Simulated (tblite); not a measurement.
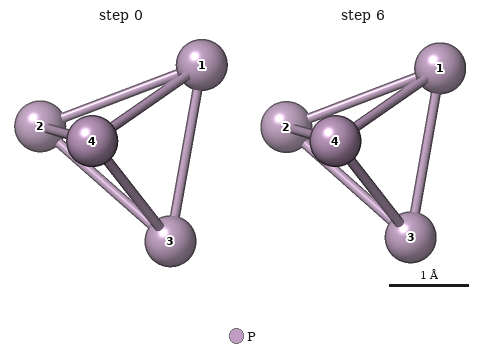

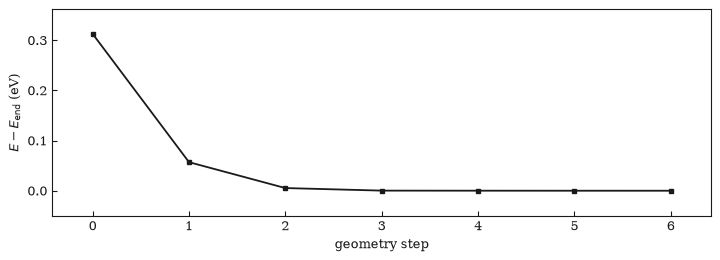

First and last geometry of a relaxation of P$_{4}$, with the history of the run. Style: ball-and-stick. Shown at a tilt.

Computed with GFN2-xTB geometry optimisation, gas phase in tblite 0.8.0. 

### Read the history and describe the run.

It converged. After 6 geometry steps the energy has fallen by 0.313 eV. The atom that moves furthest after the best rigid fit is P2 (0.065 Å). Some distances before and after: P1–P2 2.293 → 2.185 Å, P1–P3 2.279 → 2.184 Å, P3–P4 2.270 → 2.185 Å.
